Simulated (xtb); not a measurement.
# C2H4ClGeNO: geometry relaxation (part 1 of 3)

C2H4ClGeNO, SMILES [CH3][GeH]([Cl])[N]=C=O, computed with GFN1-xTB (xtb 6.7.1).

The geometry: force field.

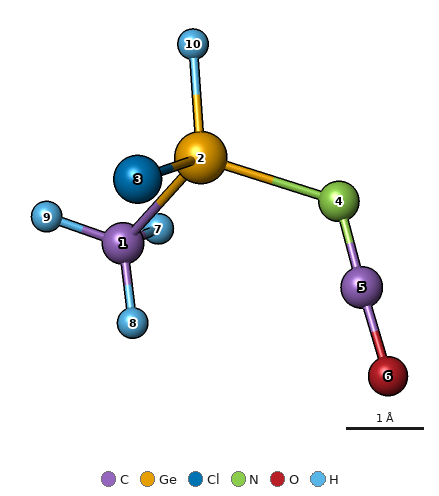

*The input geometry (ball-and-stick view, seen at a tilt; atoms are numbered from 1 in the order of the input). Sticks mark near contacts.*

Bond lengths as drawn: Cl–Ge 2.16 Å, C–Ge 1.99 Å, C–H 1.06 to 1.14 Å, C–N 1.20 Å, C–O 1.24 Å, Ge–H 1.53 Å and Ge–N 1.90 Å.

## Input file (struc.xyz)
```
10
start
C      0.496700    -0.769000    -1.156600
Ge    -0.959500    -0.017100    -0.026100
Cl    -1.530900    -1.497600     1.440800
N     -0.272200     1.537100     0.825000
C      0.670800     1.466300     1.571800
O      1.658000     1.437100     2.329500
H      0.755500     0.039600    -1.920700
H      1.373100    -0.959400    -0.557500
H      0.085200    -1.620300    -1.638000
H     -2.193300     0.332300    -0.865200
```

## File xtb.inp
```
$chrg 0
$spin 0
$end
```

Run on 1 thread of Arm Neoverse N1, 60 GiB of memory available, shared host.

Launched with:
```bash
xtb struc.xyz --gfn 1 --input xtb.inp --opt sloppy > run.log
```

## Output
```
* xtb version 6.7.1
   ID    Z sym.   atoms
    1    6 C      1, 5
    2   32 Ge     2
    3   17 Cl     3
    4    7 N      4
    5    8 O      6
    6    1 H      7-10

           -------------------------------------------------
          |                Calculation Setup                |
           -------------------------------------------------

          program call               : xtb struc.xyz --gfn 1 --input xtb.inp --opt sloppy
          coordinate file            : struc.xyz
          omp threads                :                     1

           -------------------------------------------------
          |                 G F N 1 - x T B                 |
           -------------------------------------------------

      * Hamiltonian:
        H0-scaling (s, p, d)           1.850000    2.250000    2.000000
        zeta-weighting                 0.000000
      * Dispersion:
        s8                             2.400000
        a1                             0.630000
        a2                             5.000000
        s9                             0.000000
      * Repulsion:
        kExp                           1.500000
        rExp                           1.000000
      * Coulomb:
        alpha                          2.000000
        third order                    atomic
        anisotropic                    false
      * Halogen bond correction:
        rad-scale                      1.300000
        damping                        0.440000

          ...................................................
          :                      SETUP                      :
          :.................................................:
          :  # basis functions                  44          :
          :  # atomic orbitals                  42          :
          :  # shells                           22          :
          :  # electrons                        34          :
          :  # halogen bonds                     2          :
          :  max. iterations                   250          :
          :  Hamiltonian                  GFN1-xTB          :
          :  restarted?                      false          :
          :  GBSA solvation                  false          :
          :  PC potential                    false          :
          :  electronic temp.          300.0000000     K    :
          :  accuracy                    1.0000000          :
          :  -> integral cutoff          0.2500000E+02      :
          :  -> integral neglect         0.1000000E-07      :
          :  -> SCF convergence          0.1000000E-05 Eh   :
          :  -> wf. convergence          0.2000000E-04 e    :
          :  Broyden damping             0.4000000          :
          :  net charge                          0          :
          :  unpaired electrons                  0          :
          ...................................................

 iter      E             dE          RMSdq      gap      omega  full diag
   1    -20.2999219 -0.202999E+02  0.737E+00    5.43       0.0  T
   2    -20.3772161 -0.772943E-01  0.452E+00    5.03       1.0  T
   3    -20.3200754  0.571407E-01  0.258E+00    5.19       1.0  T
   4    -20.3092181  0.108573E-01  0.169E+00    5.34       1.0  T
   5    -20.4048296 -0.956115E-01  0.221E-01    5.20       1.0  T
   6    -20.4055502 -0.720643E-03  0.637E-02    5.20       1.0  T
   7    -20.4055875 -0.372390E-04  0.273E-02    5.20       1.2  T
   8    -20.4055899 -0.248879E-05  0.128E-02    5.20       2.5  T
   9    -20.4055920 -0.208775E-05  0.234E-03    5.20      13.5  T
  10    -20.4055921 -0.333278E-07  0.789E-04    5.20      40.1  T
  11    -20.4055921 -0.791941E-08  0.270E-04    5.20     117.2  T
  12    -20.4055921 -0.119922E-08  0.368E-05    5.20     860.4  T
  13    -20.4055921 -0.248725E-10  0.612E-06    5.20    5164.5  T

   *** convergence criteria satisfied after 13 iterations ***

         #    Occupation            Energy/Eh            Energy/eV
      -------------------------------------------------------------
         1        2.0000           -0.9255948             -25.1867
       ...           ...                  ...                  ...
        11        2.0000           -0.5361942             -14.5906
        12        2.0000           -0.5067225             -13.7886
        13        2.0000           -0.5037805             -13.7086
        14        2.0000           -0.4946280             -13.4595
        15        2.0000           -0.4790858             -13.0366
        16        2.0000           -0.4660203             -12.6811
        17        2.0000           -0.4546164             -12.3707 (HOMO)
        18                         -0.2635138              -7.1706 (LUMO)
        19                         -0.2308201              -6.2809
        20                         -0.2000881              -5.4447
        21                         -0.1826570              -4.9703
        22                         -0.1566723              -4.2633
       ...                                ...                  ...
        42                          1.2041233              32.7659
      -------------------------------------------------------------
                  HL-Gap            0.1911025 Eh            5.2002 eV
             Fermi-level           -0.3590651 Eh           -9.7707 eV

 SCC (total)                   0 d,  0 h,  0 min,  0.016 sec
 SCC setup                      ...        0 min,  0.000 sec (  0.935%)
 Dispersion                     ...        0 min,  0.000 sec (  0.344%)
 classical contributions        ...        0 min,  0.000 sec (  0.108%)
 integral evaluation            ...        0 min,  0.003 sec ( 20.299%)
 iterations                     ...        0 min,  0.006 sec ( 39.570%)
 molecular gradient             ...        0 min,  0.006 sec ( 37.544%)
 printout                       ...        0 min,  0.000 sec (  1.081%)

         :::::::::::::::::::::::::::::::::::::::::::::::::::::
         ::                     SUMMARY                     ::
         :::::::::::::::::::::::::::::::::::::::::::::::::::::
         :: total energy             -20.244864325971 Eh    ::
         :: gradient norm              0.172043845104 Eh/a0 ::
         :: HOMO-LUMO gap              5.200164589430 eV    ::
         ::.................................................::
         :: SCC energy               -20.405592079463 Eh    ::
         :: -> electrostatic           0.070867085220 Eh    ::
         :: repulsion energy           0.164835232456 Eh    ::
         :: dispersion energy         -0.004107478964 Eh    ::
         :: halogen bond corr.         0.000000000000 Eh    ::
         :: add. restraining           0.000000000000 Eh    ::
         :: total charge              -0.000000000000 e     ::
         :::::::::::::::::::::::::::::::::::::::::::::::::::::

      -----------------------------------------------------------
     |                   =====================                   |
     |                        A N C O P T                        |
     |                   =====================                   |
     |               Approximate Normal Coordinate               |
     |                Rational Function Optimizer                |
      -----------------------------------------------------------

          ...................................................
          :                      SETUP                      :
          :.................................................:
          :   optimization level            sloppy          :
          :   max. optcycles                   200          :
          :   ANC micro-cycles                  20          :
          :   degrees of freedom                24          :
          :.................................................:
          :   RF solver                   davidson          :
          :   write xtbopt.log                true          :
          :   linear?                        false          :
          :   energy convergence         0.1000000E-03 Eh   :
          :   grad. convergence          0.6000000E-02 Eh/α :
          :   maximum RF displ.          1.0000000          :
          :   Hlow (freq-cutoff)         0.1000000E-01      :
          :   Hmax (freq-cutoff)         5.0000000          :
          :   S6 in model hess.         20.0000000          :
          ...................................................

generating ANC from exact Hessian ...
Using Lindh-Hessian (1995)
 Shifting diagonal of input Hessian by    9.4292266403576790E-003
 Lowest  eigenvalues of input Hessian
    0.000000    0.000000    0.000000    0.000000    0.000000    0.000000
    0.010000    0.011749    0.012228    0.012446    0.013811    0.016711
    0.019473    0.021304    0.029998    0.032983    0.068755    0.072445
 Highest eigenvalues
    0.696924    0.877136    0.998516    1.010323    1.185974    2.724338

........................................................................
.............................. CYCLE    1 ..............................
........................................................................

 iter      E             dE          RMSdq      gap      omega  full diag
   1    -20.4055921 -0.204056E+02  0.154E-06    5.20       0.0  T
   2    -20.4055921  0.994760E-13  0.145E-06    5.20   21831.0  T
   3    -20.4055921 -0.120792E-12  0.614E-07    5.20   51543.0  T
     SCC iter.                  ...        0 min,  0.002 sec
     gradient                   ...        0 min,  0.006 sec
 * total energy  :   -20.2448643 Eh     change       -0.5790923E-12 Eh
   gradient norm :     0.1720439 Eh/α   predicted     0.0000000E+00 (-100.00%)
   displ. norm   :     0.3120011 α      lambda       -0.2688928E-01
   maximum displ.:     0.2075813 α      in ANC's #7, #15, #21, ...

........................................................................
.............................. CYCLE    2 ..............................
........................................................................

 iter      E             dE          RMSdq      gap      omega  full diag
   1    -20.4499525 -0.204500E+02  0.510E-01    5.94       0.0  T
   2    -20.4521011 -0.214866E-02  0.291E-01    5.78       1.0  T
   3    -20.4529880 -0.886843E-03  0.841E-02    5.83       1.0  T
   4    -20.4528250  0.163010E-03  0.788E-02    5.83       1.0  T
   5    -20.4530152 -0.190205E-03  0.117E-02    5.83       2.7  T
   6    -20.4530151  0.786898E-07  0.519E-03    5.83       6.1  T
   7    -20.4530154 -0.323129E-06  0.100E-03    5.83      31.5  T
   8    -20.4530154 -0.165794E-07  0.174E-04    5.83     181.6  T
   9    -20.4530154 -0.509466E-09  0.356E-05    5.83     887.2  T
     SCC iter.                  ...        0 min,  0.004 sec
     gradient                   ...        0 min,  0.006 sec
 * total energy  :   -20.2614518 Eh     change       -0.1658747E-01 Eh
   gradient norm :     0.0398956 Eh/α   predicted    -0.1475340E-01 ( -11.06%)
   displ. norm   :     0.4664250 α      lambda       -0.6916943E-02
   maximum displ.:     0.2528787 α      in ANC's #1, #4, #5, ...

........................................................................
.............................. CYCLE    3 ..............................
........................................................................

 iter      E             dE          RMSdq      gap      omega  full diag
   1    -20.4520649 -0.204521E+02  0.166E-01    5.78       0.0  T
   2    -20.4521833 -0.118459E-03  0.867E-02    5.74       1.0  T
   3    -20.4522798 -0.964916E-04  0.464E-02    5.76       1.0  T
   4    -20.4523205 -0.406229E-04  0.281E-02    5.76       1.1  T
   5    -20.4523306 -0.101028E-04  0.597E-03    5.75       5.3  T
   6    -20.4523306 -0.796934E-07  0.140E-03    5.75      22.5  T
   7    -20.4523306 -0.760248E-08  0.559E-04    5.75      56.5  T
   8    -20.4523306 -0.191375E-08  0.614E-05    5.75     514.8  T
   9    -20.4523306 -0.118625E-10  0.812E-06    5.75    3892.6  T
     SCC iter.                  ...        0 min,  0.004 sec
     gradient                   ...        0 min,  0.006 sec
 * total energy  :   -20.2558574 Eh     change        0.5594381E-02 Eh
   gradient norm :     0.0458736 Eh/α   predicted    -0.4210874E-02 (-175.27%)
   displ. norm   :     0.3303273 α      lambda       -0.1341055E-01
   maximum displ.:     0.1828702 α      in ANC's #1, #5, #7, ...

........................................................................
.............................. CYCLE    4 ..............................
........................................................................

 iter      E             dE          RMSdq      gap      omega  full diag
   1    -20.4685565 -0.204686E+02  0.132E-01    6.14       0.0  T
   2    -20.4687257 -0.169243E-03  0.999E-02    6.10       1.0  T
   3    -20.4688770 -0.151235E-03  0.338E-02    6.11       1.0  T
   4    -20.4688861 -0.908409E-05  0.241E-02    6.12       1.3  T
   5    -20.4688961 -0.100488E-04  0.724E-03    6.12       4.4  T
   6    -20.4688962 -0.890979E-07  0.187E-03    6.12      16.9  T
   7    -20.4688962 -0.142106E-07  0.339E-04    6.12      93.3  T
   8    -20.4688962 -0.189809E-08  0.594E-05    6.12     532.0  T
   9    -20.4688962 -0.462883E-10  0.103E-05    6.12    3076.7  T
     SCC iter.                  ...        0 min,  0.004 sec
     gradient                   ...        0 min,  0.006 sec
 * total energy  :   -20.2626919 Eh     change       -0.6834517E-02 Eh
   gradient norm :     0.0472066 Eh/α   predicted    -0.7436928E-02 (   8.81%)
   displ. norm   :     0.1806683 α      lambda       -0.3061281E-02
   maximum displ.:     0.0863771 α      in ANC's #2, #4, #8, ...

........................................................................
.............................. CYCLE    5 ..............................
........................................................................
```

The xtb run behind this (10 atoms in its input) needed 0.2 s of wall time on one thread of Arm Neoverse N1. The machine was shared, so the time is rough.
